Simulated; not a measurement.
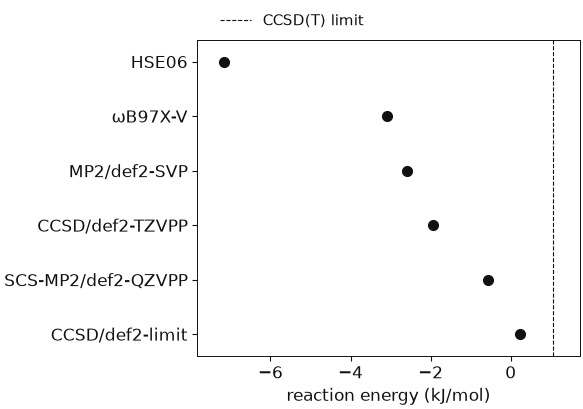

Electronic reaction energy of CH₇BO₂Si (BOCO[SiH3]) + H₂O (O) → CH₅BO₂ (BOCO) + SiH₄O (O[SiH3]) (SMILES in brackets) at several levels (functionals in def2-TZVPP unless a basis is named), isolated molecules at PBE0-D4 triple-zeta geometries, minima by their frequencies, no zero-point or thermal terms. The line is frozen-core CCSD(T) at the basis limit (MP2 extrapolated from triple and quadruple zeta, plus CCSD(T) less MP2 in a smaller set). No dispersion term is added to HSE06. The distance of MP2/def2-SVP, CCSD/def2-TZVPP and SCS-MP2/def2-QZVPP to the limit includes basis error.

Question: What range do the values span, the line included?

Answer: From −7.2 kJ/mol (HSE06) to 1.1 kJ/mol (CCSD(T) limit).

Question: Give the values.

Answer:
```csv
level,kJ/mol,less CCSD(T) limit
HSE06,−7.2,−8.2
ωB97X-V,−3.1,−4.2
MP2/def2-SVP,−2.6,−3.7
CCSD/def2-TZVPP,−1.9,−3.0
SCS-MP2/def2-QZVPP,−0.6,−1.6
CCSD/def2-limit,0.2,−0.8
CCSD(T) limit,1.1,0.0
```

Note: one conformer of each flexible molecule.
